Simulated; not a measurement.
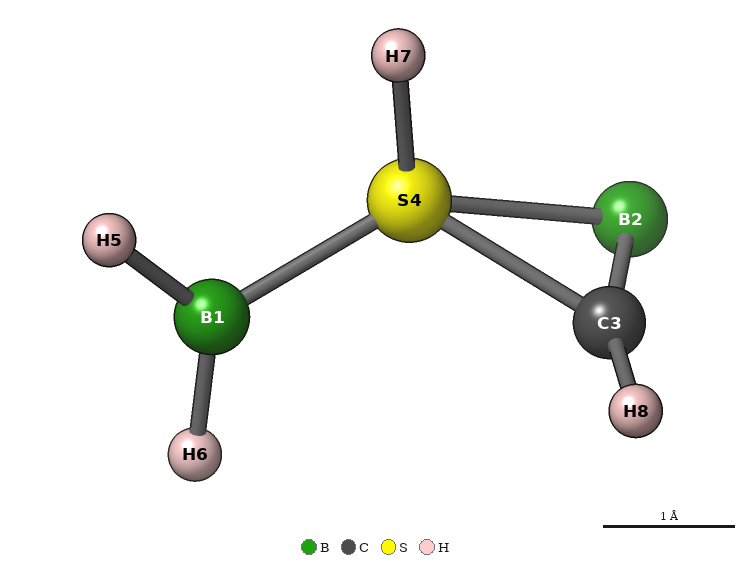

The view is orthographic, and the bar gives the scale. The geometry was computed by an optimisation with PBE-D4/def2-SVP. No frequency run is at hand to confirm it as a minimum.

Write Cartesian coordinates in Å in the frame of the picture: x to the right, y up, z towards the viewer, origin at the mean of the atomic positions.

```xyz
8
CH4B2S
B   -1.44  -0.30   0.10
B    1.76   0.45  -1.33
C    1.61  -0.35  -0.14
S    0.07   0.59  -0.25
H   -2.23   0.29   0.80
H   -1.57  -1.36  -0.47
H   -0.01   1.70   0.58
H    1.81  -1.02   0.70
```

Time and hardware: the run behind this (8 atoms in its input) took 18 s of wall time on 2 threads of Arm Neoverse V1. The host was shared, so the time is rough. The program was a development build.
